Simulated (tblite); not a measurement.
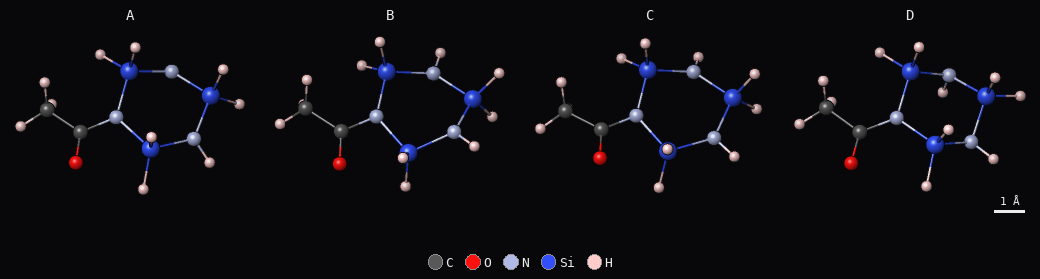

4 geometries from one relaxation of C2H11N3OSi3, in shuffled order. A ball-and-stick model, seen at a tilt.

Level of theory: GFN2-xTB geometry optimisation, gas phase (tblite 0.8.0). 

### Put them in the order of the run, from the start to the converged end.

D, A, C, B. They are steps 0, 23, 50, 135, at +119.4 kJ/mol, +26.3 kJ/mol, +7.60 kJ/mol relative to the last. An H atom moves most after the best rigid fit: 1.51 Å. Largest moves by element: H 1.51 Å, N 0.97 Å, Si 0.38 Å, C 0.31 Å, O 0.30 Å. Near-neighbour distances that change, for instance: O–Si 2.964 → 2.403 Å, Si–Si 2.743 → 3.154 Å, Si–Si 2.747 → 3.120 Å, Si–Si 2.877 → 3.180 Å. Bond angles that change, for instance: Si–N–Si 109.3° → 131.5°, Si–N–Si 110.1° → 129.4°, Si–N–Si 112.3° → 129.9°. Groups turn about N–Si by about 50°, N–Si by about 25°. After 135 geometry steps the energy has fallen by 119.4 kJ/mol.

Time and hardware: the GFN2-xTB geometry optimisation behind this (20 atoms in its input) took 2.5 s (wall time) on one thread of Arm Neoverse N1, with a peak memory of 0.18 GiB. The host was shared, so the time is rough.
